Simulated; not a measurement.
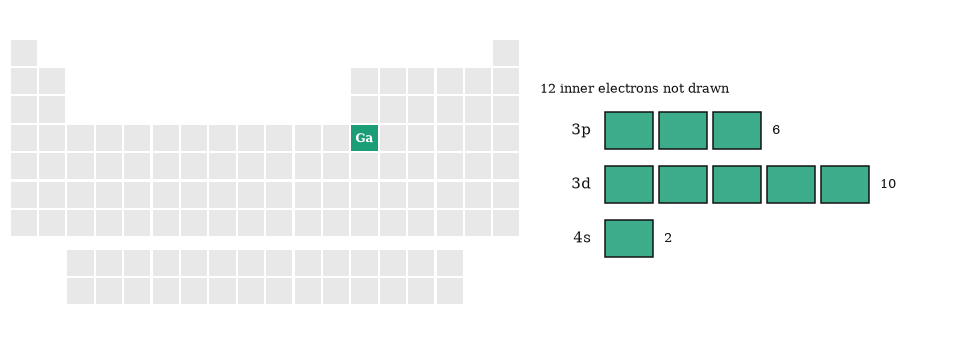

Left, the place of gallium in the periodic table; right, the outer shells as the input fills them: a box for each of the 2l + 1 orbitals, shaded by the share of the shell that is filled, with the electron count at the right.

# Atomic calculation for Ga⁺

System: Ga⁺ (Z = 31, 30 electrons) in the configuration [Ar] 3d10 4s2.
Method: non-relativistic Kohn-Sham, exchange-only LDA, spin-polarised, spherical densities, point nucleus (the in-house radial solver).

### Log
```
1s      1   1.0000        -370.38570462
2s      1   1.0000         -45.43635597
2p      1   3.0000         -40.32732590
3s      1   1.0000          -5.48527004
3p      1   3.0000          -3.82870683
3d      1   5.0000          -0.98163976
4s      1   1.0000          -0.55699090
1s      2   1.0000        -370.38570462
2s      2   1.0000         -45.43635597
2p      2   3.0000         -40.32732590
3s      2   1.0000          -5.48527004
3p      2   3.0000          -3.82870683
3d      2   5.0000          -0.98163976
4s      2   1.0000          -0.55699090
Etot -1918.9035782437734
Ekin 1918.9035781832797
Encl -4592.262736243181
Eh 823.4057217435453
Exc -68.95014192741715
err 5.40175641355621e-09
it 15
```

### Slater integrals of the outer shells (hartree)

| integral | value |
| --- | --- |
| F0(4s,4s) | 0.3989 |
| F0(4s,3d) | 0.5101 |
| G2(4s,3d) | 0.0509 |
| F0(4s,3p) | 0.5177 |
| G1(4s,3p) | 0.0288 |
| F0(4s,3s) | 0.5188 |
| G0(4s,3s) | 0.0211 |
| F0(3d,3d) | 1.1585 |

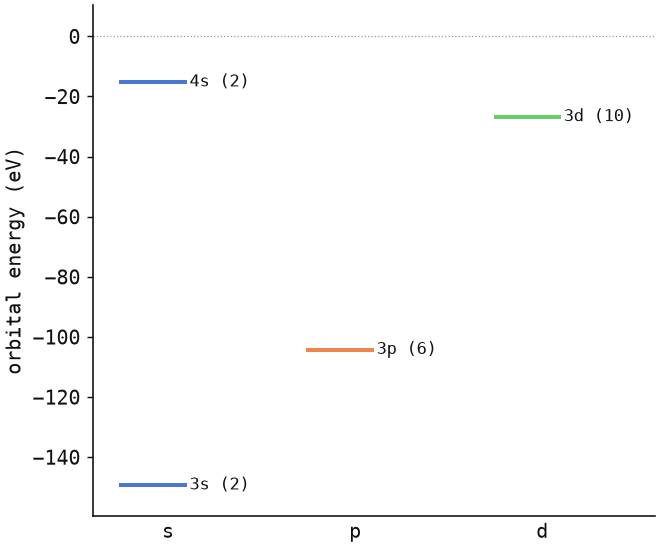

The outer levels are drawn by angular momentum (occupations in brackets). The highest occupied level is 4s at −15.2 eV. From the top down the occupied levels run 4s (−15.2 eV), 3d (−26.7 eV), 3p (−104.2 eV), 3s (−149.3 eV).

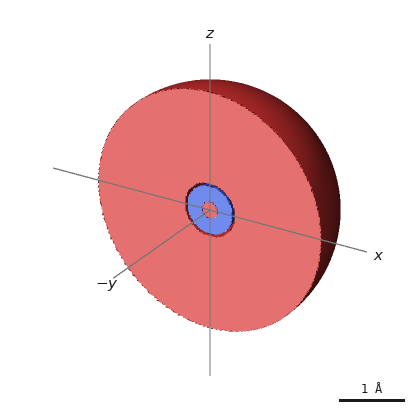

The 4s orbital. The radial function comes from the spherical calculation and is multiplied by a real spherical harmonic; the overall sign is chosen so that the largest lobe of P(r) is positive. The surface of constant |ψ| that holds about 95 % of the electron is drawn, red where ψ is positive and blue where it is negative, with the half in front of the xz plane cut away and the cut face painted. It has no angular node and 3 radial nodes, at r = 0.0644, 0.264 and 0.820 bohr. The outermost maximum of P² lies at 1.88 bohr, ⟨r⟩ = 2.26 bohr, 90 % of the charge lies within 3.41 bohr, and the eigenvalue is −15.2 eV, with 2 electrons in the shell.

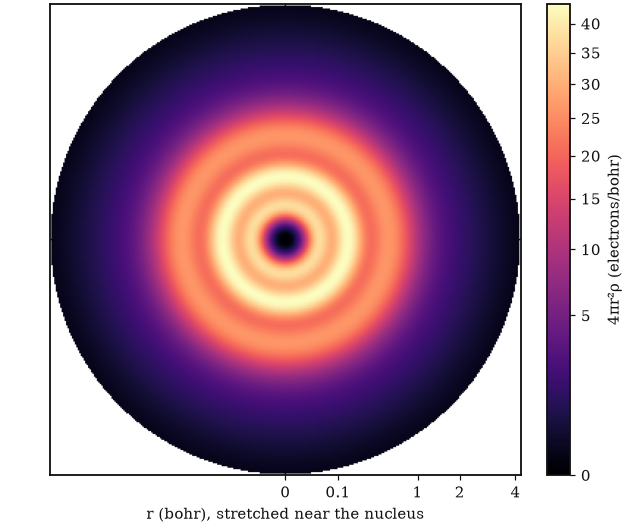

The radial density 4πr²ρ as a disc about the nucleus, with the radius drawn as r to the power 0.4. There are 3 maxima, at r = 0.0350, 0.156 and 0.545 bohr, parted by minima at 0.0737 and 0.345 bohr, inside which lie 2.1 and 11.0 electrons. The configuration has 4 principal shells, so not every shell has a maximum of its own.

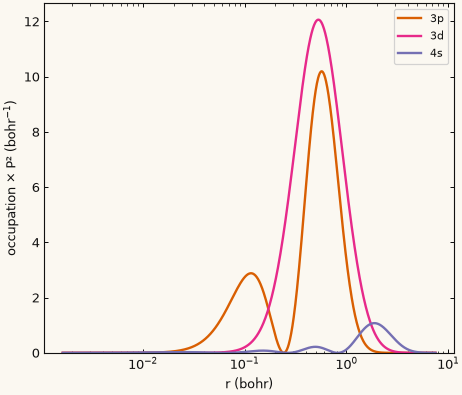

The radial probability densities P² of 4s, 3p and 3d, each times its occupation. 3p: outer maximum at 0.571 bohr, ⟨r⟩ = 0.685 bohr, 1 node, eigenvalue −104.2 eV; 3d: outer maximum at 0.530 bohr, ⟨r⟩ = 0.806 bohr, 0 nodes, eigenvalue −26.7 eV; 4s: outer maximum at 1.88 bohr, ⟨r⟩ = 2.26 bohr, 3 nodes, eigenvalue −15.2 eV.

### Input
```
Z 31
configuration [Ar] 3d10 4s2
relativity non-relativistic
functional lda,
spin polarised
nucleus point
```

Energies in input and log are in hartree, lengths in bohr.

### Results in brief

- outcome: converged
- total energy: −1918.9036 hartree
- kinetic energy: 1918.9036 hartree
- electron–nucleus energy: −4592.2627 hartree
- Hartree energy: 823.405722 hartree
- exchange–correlation energy: −68.950142 hartree
- radius at density 0.001 e/bohr³: 3.79 bohr
- SCF iterations: 15
- hardware: 1 CPU thread, shared host

Cost: the run behind this needed 0.17 s of wall time on one thread (processor not recorded).
